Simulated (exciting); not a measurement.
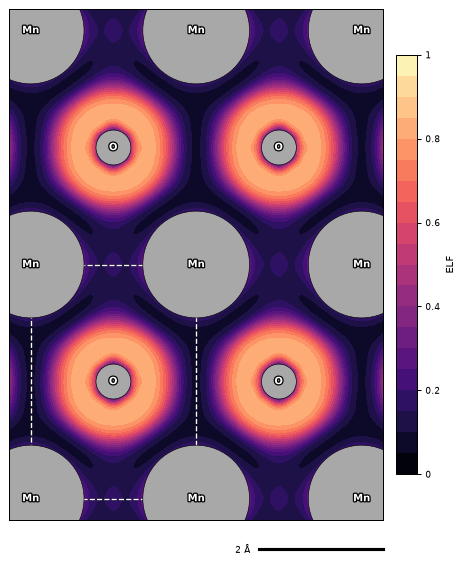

Figure 1: MnO. Electron localisation function on the (101̄) plane of the conventional cell. Grey discs cover the atomic cores.

Space group Pm-3m; a generated structure, not necessarily the stable one; built by placing these elements on a known structure type; spin-polarised.

Theory: Kohn-Sham DFT of a periodic cell, PBEsol, all-electron LAPW+lo, shipped species files (exciting).

The calculation treats all electrons.

Question: Describe what can be read from this map.

Answer: The plane passes through Mn and O nuclei. Mn–O (2.31 Å): the ELF is about 0.15 at the midpoint: no localised pair shows between them.

The PBEsol single point behind this (2 atoms in its input) took 2.9 min (wall time) on one thread of Intel Xeon 6975P-C (Granite Rapids). Command: `OMP_NUM_THREADS=1 exciting_smp`. The host was shared with other jobs.
